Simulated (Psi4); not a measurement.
# DSD-PBEP86/6-31G(d) (density fitting for correlation, spherical functions) run of CH4AlClO (SMILES C[O][AlH][Cl])

What is the vertical singlet–triplet gap of CH4AlClO at DSD-PBEP86/6-31G* (density fitting for correlation, spherical functions)? 

Program for the calculation: Psi4 1.11.

9 further runs of the same task are left out: 7 that didn't finish, 2 set aside as unsound or not needed.

## (1) The system as given

CH4AlClO: 8 atoms, total charge 0, spin state singlet. As SMILES, `C[O][AlH][Cl]`. Geometry: relaxed at PBE0-D4/def2-TZVP. This is one conformer, not always the lowest.

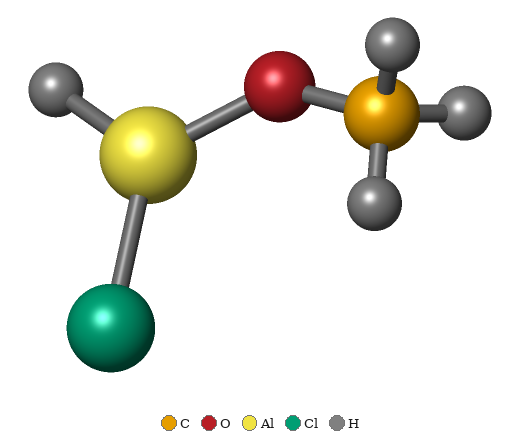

The structure, seen from a chosen angle (carbon amber, oxygen red, aluminium yellow, chlorine teal, hydrogen grey).

## (2) The energy at DSD-PBEP86/6-31G(d) (density fitting for correlation, spherical functions)

ch4alclo.in reads:

```
memory 2.2 GB

molecule molecule1 {
  0 1
  C      0.24982179     2.36329149     0.49699797
  O      1.21944027     0.09826576    -0.46487263
  Al     0.19539768    -2.87181679    -0.80615716
  Cl    -3.45630908    -3.79419211     0.42405454
  H      0.22374357     3.80288485    -0.98738190
  H     -1.67524221     2.14710682     1.22832198
  H      1.45546706     3.04737235     2.03145558
  H      1.96153572    -4.90062676    -2.02748716
  units bohr
  symmetry c1
}

set globals {
  basis                6-31G*
  reference            rks
  puream               true
  e_convergence        1e-09
  d_convergence        1e-08
  scf_type             pk
  dft_radial_points    99
  dft_spherical_points 590
  num_frozen_docc      12
}

e, wfn = energy("dsd-pbep86", return_wfn=True)
```

The run is started by

```bash
$ psi4 -i ch4alclo.in -o ch4alclo.out -n 1
```

ch4alclo.out:

```text
[...]
  Running in c1 symmetry.
[...]
  Nuclear repulsion =  196.040773544781558
[...]
  Multiplicity = 1
[...]
  Nalpha       = 24
  Nbeta        = 24
[...]
    Number of basis functions: 72
[...]
   @RKS iter   1:  -817.19825438043517   -7.45937e-01   6.85141e-03 DIIS/ADIIS
[...]
   @RKS iter  11:  -817.30696286835826   -2.38742e-12   2.96824e-09 DIIS
[...]
    Orbital Energies [Eh]
    ---------------------
    Doubly Occupied:
       1A   -103.648554     2A    -57.646976     3A    -20.058797
       4A    -10.906212     5A    -10.164077     6A     -7.728569
       7A     -7.726217     8A     -7.725835     9A     -4.665330
      10A     -3.061010    11A     -3.058737    12A     -3.056263
      13A     -1.224535    14A     -0.989894    15A     -0.844518
      16A     -0.608034    17A     -0.568322    18A     -0.565056
      19A     -0.507285    20A     -0.443081    21A     -0.428754
      22A     -0.413636    23A     -0.407132    24A     -0.400018
[...]
  @RKS Final Energy:  -817.30696286835826
   => Energetics <=
    Nuclear Repulsion Energy =            196.0407735447815583
    One-Electron Energy =               -1520.3869558197200149
    Two-Electron Energy =                 524.7894247426693255
    DFT Exchange-Correlation Energy =     -17.7502053360891843
    Empirical Dispersion Energy =           0.0000000000000000
    VV10 Nonlocal Energy =                  0.0000000000000000
    Total Energy =                       -817.3069628683582550
[...]
 Multipole Moments:
 ------------------------------------------------------------------------------------
     Multipole            Electronic (a.u.)      Nuclear  (a.u.)        Total (a.u.)
 ------------------------------------------------------------------------------------
 L = 1.  Multiply by 2.5417464519 to convert [e a0] to [Debye]
 Dipole X            :         -3.2648643            3.5374040            0.2725397
 Dipole Y            :         -6.7517247            7.1758341            0.4241094
 Dipole Z            :         -0.4001290            0.3982387           -0.0018903
 Magnitude           :                                                    0.5041332
[...]
```

Wall time 11 s (1 thread of Intel Xeon 6975P-C (Granite Rapids), shared host); peak memory 1 GiB.

## (3) The triplet

job.in reads:

```
memory 2200 MB

molecule system {
  0 3
  C
  O 1 R2
  Al 2 R3 1 A3
  Cl 3 R4 2 A4 1 D4
  H 1 R5 2 A5 3 D5
  H 1 R6 5 A6 2 D6
  H 1 R7 5 A7 6 D7
  H 3 R8 2 A8 1 D8

  R2 = 1.399641
  R3 = 1.672278
  A3 = 136.49692
  R4 = 2.096715
  A4 = 118.94137
  D4 = -0.00159
  R5 = 1.094322
  A5 = 109.86062
  D5 = -120.25771
  R6 = 1.095722
  A6 = 108.32923
  D6 = -123.03375
  R7 = 1.094272
  A7 = 108.04102
  D7 = -117.15187
  R8 = 1.563265
  A8 = 119.76069
  D8 = 179.99979
  symmetry c1
}

set {
  basis 6-31G*
  reference uks
  puream true
  e_convergence 1e-09
  d_convergence 1e-08
  scf_type pk
  dft_radial_points 99
  dft_spherical_points 590
  num_frozen_docc 12
  maxiter 100
}

energy("dsd-pbep86")
```

The run is started by

```bash
$ psi4 job.in job.out -n 1
```

job.out:

```text
[...]
  Running in c1 symmetry.
[...]
  Nuclear repulsion =  196.040747010060699
[...]
  Multiplicity = 3
[...]
  Nalpha       = 25
  Nbeta        = 23
[...]
    Number of basis functions: 72
[...]
   @UKS iter   1:  -816.91407654209468   -4.61760e-01   7.12854e-03 DIIS/ADIIS
[...]
   @UKS iter  25:  -817.04270138128720   -2.17142e-11   7.31198e-09 DIIS
[...]
   @S^2 Observed:                2.008347821E+00
[...]
    Orbital Energies [Eh]
    ---------------------
    Alpha Occupied:
       1A   -103.670456     2A    -57.654480     3A    -20.036419
       4A    -10.895088     5A    -10.184382     6A     -7.752039
       7A     -7.745962     8A     -7.745763     9A     -4.677035
      10A     -3.074325    11A     -3.073733    12A     -3.068445
      13A     -1.207587    14A     -1.008886    15A     -0.831383
      16A     -0.687167    17A     -0.581925    18A     -0.557206
      19A     -0.547852    20A     -0.504173    21A     -0.444852
      22A     -0.441191    23A     -0.396025    24A     -0.393642
      25A     -0.157402
    Alpha Virtual:
[...]
  @UKS Final Energy:  -817.04270138128720
   => Energetics <=
    Nuclear Repulsion Energy =            196.0407470100606986
    One-Electron Energy =               -1519.9046098580813577
    Two-Electron Energy =                 524.5496796166905824
    DFT Exchange-Correlation Energy =     -17.7285181499570577
    Empirical Dispersion Energy =           0.0000000000000000
    VV10 Nonlocal Energy =                  0.0000000000000000
    Total Energy =                       -817.0427013812872019
[...]
 Multipole Moments:
 ------------------------------------------------------------------------------------
     Multipole            Electronic (a.u.)      Nuclear  (a.u.)        Total (a.u.)
 ------------------------------------------------------------------------------------
 L = 1.  Multiply by 2.5417464519 to convert [e a0] to [Debye]
 Dipole X            :         -0.0001433            0.0001555            0.0000123
 Dipole Y            :         -5.8603730            6.2636155            0.4032426
 Dipole Z            :          5.8516510           -4.9931506            0.8585004
 Magnitude           :                                                    0.9484870
[...]
```

Wall time 24 s (1 thread of Intel Xeon 6975P-C (Granite Rapids), shared host); peak memory 1 GiB.

## (4) What came out

Level: DSD-PBEP86/6-31G* (density fitting for correlation, spherical functions), 12 core orbitals frozen.

```
                                                         quantity          value
                                            singlet: total energy  -817.56190 Eh
                       singlet: HOMO energy (SCF part's orbitals)      -10.89 eV
                       singlet: LUMO energy (SCF part's orbitals)        0.95 eV
                     singlet: HOMO–LUMO gap (SCF part's orbitals)       11.84 eV
                                            triplet: total energy  -817.29637 Eh
triplet: HOMO energy (SCF part's orbitals) (highest over α and β)       -4.28 eV
                                                    triplet: ⟨S²⟩          2.008
                 vertical energy of the triplet above the singlet       7.225 eV
```

In words: At this shape the triplet lies 7.23 eV (167 kcal/mol) above the singlet.
